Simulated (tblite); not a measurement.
# IPEA1-xTB run of C3H3Cl (SMILES C=C[C]Cl)

What is the energy change on altering one bond length of C3H3Cl at IPEA1-xTB? The job is set up through an ASE script.

The calculation is run with tblite 0.8.0.

15 further runs of the same task are left out: 15 set aside as unsound or not needed.

## 1. The structure to begin with

The species is C3H3Cl (7 atoms), meant as a triplet with charge 0. As SMILES, `C=C[C]Cl`. The shape is that of a GFN2-xTB optimisation.

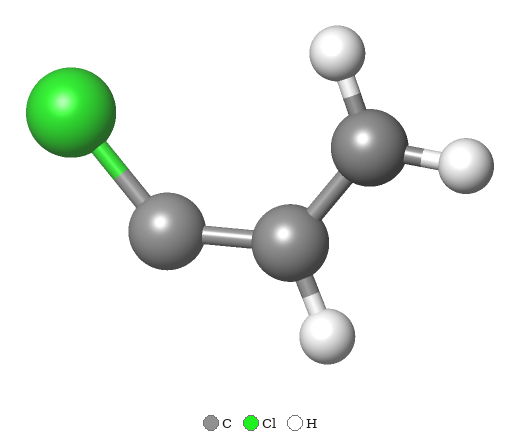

The structure, seen from a chosen angle (carbon grey, chlorine green, hydrogen white).

## 2. Energy and forces at IPEA1-xTB

run.py

```python
import json
import numpy as np
from ase import Atoms
from ase.units import Bohr
from tblite.ase import TBLite
from ase.units import Hartree
from ase.units import Debye

mol = Atoms(["C", "C", "C", "Cl", "H", "H", "H"], positions=Bohr * np.array([
    [-0.085321, 1.830219, 0.230528],
    [0.995546, -0.525760, 0.423998],
    [-0.025606, -2.727498, -0.419066],
    [-2.678025, -3.443478, -1.870167],
    [0.868783, 3.468328, 0.955275],
    [-1.899175, 2.085218, -0.647855],
    [2.823799, -0.687029, 1.327287],
]))
start = mol.get_positions()

mol.calc = TBLite(
    method="IPEA1-xTB",
    multiplicity=3,
    accuracy=0.1,
    spin_polarization=1.0,
    verbosity=0,
)
print(f"Potential energy: {mol.get_potential_energy() / Hartree:.6f} Eh")
print(f"Dipole: {np.linalg.norm(mol.get_dipole_moment()) / Debye:.4f} D")
for a, q in zip(mol, mol.get_charges()):
    print(f"{a.symbol}{a.index + 1} {q:+.4f}")
print("Forces (eV/angstrom):")
for a, F in zip(mol, mol.get_forces()):
    print(f"{a.symbol:<2} {F[0]:11.6f} {F[1]:11.6f} {F[2]:11.6f}")
json.dump(dict(energy=mol.get_potential_energy(), forces=mol.get_forces().tolist(), dipole=mol.get_dipole_moment().tolist(), charges=mol.get_charges().tolist(),
               symbols=mol.get_chemical_symbols(), start=start.tolist(), final=mol.positions.tolist()), open("results.json", "w"))
```

Launch:

```sh
python run.py
```

Log:

```text
Potential energy: -13.066152 Eh
Dipole: 1.8799 D
C1 -0.0604
C2 -0.0239
C3 +0.0098
Cl4 -0.0517
H5 +0.0433
H6 +0.0392
H7 +0.0437
Forces (eV/angstrom):
C     0.208760   -0.617564    0.008214
C    -0.099592    0.241338   -0.001371
C    -1.329519   -0.262844   -0.716601
Cl    1.171114    0.260461    0.632929
H     0.063905    0.220285    0.066789
H    -0.178336    0.100635   -0.076018
H     0.163668    0.057689    0.086059
```

It took 0.34 s on 1 thread of Intel Xeon at 2.70GHz, shared host.

## 3. The distorted shape

start.xyz

```xyz
7

C      1.077723     1.271612     0.736298
C      1.649693     0.024882     0.838678
C      1.109323    -1.140228     0.392548
Cl    -1.417150    -1.822210    -0.989650
H      1.582613     2.138462     1.119818
H      0.117873     1.406552     0.271478
H      2.617163    -0.060458     1.316678
```

job.py

```python
# IPEA1-xTB energy and gradient with ASE
import json
import numpy as np
from ase.io import read
from tblite.ase import TBLite
from ase.units import kcal, mol as mol_
from ase.units import Debye

system = read("start.xyz")
start = system.get_positions()

system.calc = TBLite(
    method="IPEA1-xTB",
    charge=0,
    multiplicity=3,
    accuracy=0.1,
    spin_polarization=1.0,
)
print(f"Potential energy: {system.get_potential_energy() / (kcal / mol_):.6f} kcal/mol")
print(f"Dipole: {np.linalg.norm(system.get_dipole_moment()) / Debye:.4f} D")
for a, q in zip(system, system.get_charges()):
    print(f"{a.symbol}{a.index + 1} {q:+.4f}")
print("Forces (eV/angstrom):")
for a, F in zip(system, system.get_forces()):
    print(f"{a.symbol:<2} {F[0]:11.6f} {F[1]:11.6f} {F[2]:11.6f}")
json.dump(dict(energy=system.get_potential_energy(), forces=system.get_forces().tolist(), dipole=system.get_dipole_moment().tolist(), charges=system.get_charges().tolist(),
               symbols=system.get_chemical_symbols(), start=start.tolist(), final=system.positions.tolist()), open("results.json", "w"))
```

Launch:

```sh
python job.py
```

Log:

```text
------------------------------------------------------------
  cycle        total energy    energy error   density error
------------------------------------------------------------
      1     -12.79078489660  -1.2969651E+01   3.9507517E-01
      2     -12.23224697117   5.5853793E-01   4.3889906E-01
      3     -12.45494927760  -2.2270231E-01   2.9506964E-01
      4     -12.55731440155  -1.0236512E-01   2.1970366E-01
      5     -12.87341003185  -3.1609563E-01   8.7995946E-02
      6     -12.88408134880  -1.0671317E-02   6.1548391E-02
      7     -12.88496677293  -8.8542413E-04   5.5013675E-02
      8     -12.89159765101  -6.6308781E-03   3.1872429E-02
      9     -12.89319764504  -1.5999940E-03   1.4099962E-02
     10     -12.89378020483  -5.8255979E-04   7.0899189E-03
     11     -12.89383970026  -5.9495433E-05   2.3075018E-03
     12     -12.89385566705  -1.5966783E-05   1.5130155E-03
     13     -12.89385945690  -3.7898566E-06   5.4569644E-04
     14     -12.89385974851  -2.9160080E-07   3.4036641E-04
     15     -12.89385994770  -1.9919137E-07   9.7482612E-05
     16     -12.89385995944  -1.1740683E-08   6.3319034E-05
     17     -12.89385997075  -1.1310954E-08   4.5403901E-06
     18     -12.89385997075  -5.4569682E-12   4.1525204E-06
     19     -12.89385997079  -3.3121950E-11   3.8199366E-07
------------------------------------------------------------

 total:                                   0.050 sec
Potential energy: -8091.019287 kcal/mol
Dipole: 6.2883 D
C1 -0.0308
C2 -0.0126
C3 +0.0466
Cl4 -0.2307
H5 +0.0642
H6 +0.0591
H7 +0.1042
Forces (eV/angstrom):
C     0.081916   -0.180363    0.009065
C    -1.409241   -1.888076   -0.981801
C     0.250849    1.854479    0.398374
Cl    0.891196    0.235622    0.486904
H     0.051790    0.143563    0.049446
H    -0.114249    0.045917   -0.051352
H     0.247741   -0.211141    0.089363
```

Run time: 1.4 s. Hardware: 1 thread of Intel Xeon at 2.70GHz, shared host.

## 4. Outcome

At IPEA1-xTB:

| quantity | value |
| --- | --- |
| first shape: total energy | -13.06615 Eh |
| first shape: dipole moment | 1.88 D |
| first shape: largest force on an atom | 1.533 eV/Å |
| distorted shape: total energy | -12.89386 Eh |
| distorted shape: dipole moment | 6.29 D |
| distorted shape: largest force on an atom | 2.552 eV/Å |
| energy change with the C3–Cl4 bond stretched from 1.644 to 2.959 Å | 4.688 eV |

**Reading.** With the C3–Cl4 bond stretched from 1.644 to 2.959 Å the energy rises by 4.69 eV (452 kJ/mol). The first shape isn't relaxed at this level, so the change isn't measured from a minimum. The largest force (first shape) is 1.53 eV/Å: the shape isn't a stationary point for this species at this level. Mulliken charges (distorted shape) run from -0.23 on Cl4 to +0.10 on H7.
